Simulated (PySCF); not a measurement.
```xyz
9
charge -1, multiplicity 1
C    -1.0199   -0.0372   -0.2408
O    -0.0901   -0.0575    0.7844
C     1.2231   -0.3964    0.3449
Se    2.0467    0.7661   -0.9949
H    -1.2121   -1.0546   -0.6588
H    -0.6675    0.6009   -1.0763
H    -1.9726    0.3489    0.1626
H     1.1975   -1.4425   -0.0357
H     1.8223   -0.3971    1.2703
```

Work out the structure from the coordinates.

The species is C₂H₅OSe⁻. Its SMILES string is `COC[Se-]`. It has no ring. Among its groups: ether. The point group is C1. Coordination: 2 C tetrahedral; 1 O bent.

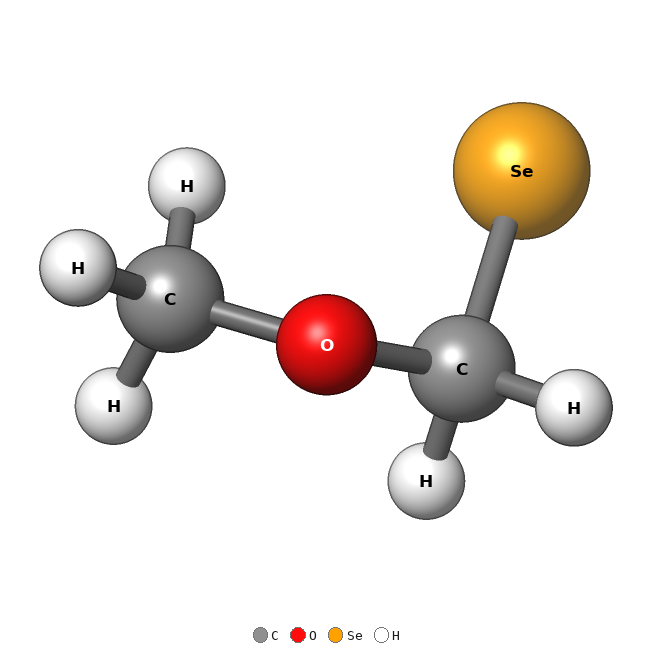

Figure made from data computed with PySCF.

The TDDFT PBE0/def2-TZVPD run behind this (9 atoms in its input) took 19 s of wall time on one thread (processor not recorded).
